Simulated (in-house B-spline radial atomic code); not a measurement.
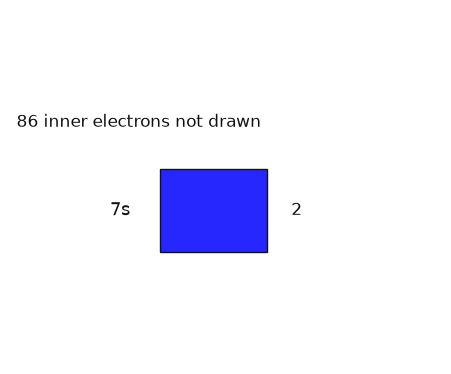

*The outer shells of the closed core: a box for each of the 2l + 1 orbitals, shaded by the share of the shell that is filled, with the electron count at the right.*

# Many-body perturbation calculation for Th⁺

Th⁺, core [Rn] 7s2. Level asked for: frozen-core Dirac-Hartree-Fock, second-order and RPA-screened correlation potential (Brueckner orbitals), static core-polarisation RPA, no-pair Dirac-Coulomb, B-spline basis (in-house B-spline radial atomic code).

### Input file
```
basis_form = 2
Z = 90
core_configuration = [Rn] 7s2
rms_radius = 5.7848
mass_number = 232
speed_of_light = 137.035999084
```

Launched within a batch (the task file carries these settings):
```bash
python <driver script> task.json out
```

The program writes its results to a structured record and prints no log; tables and figures of this report are taken from that record.

### What the run reported

```tsv
quantity	value
outcome	not converged
hardware	1 CPU thread, shared host
wall time	23 s
```

### What went wrong

The run did not meet its convergence test, so its last values are not results. Caveats: the closed core is unstable against excitations.
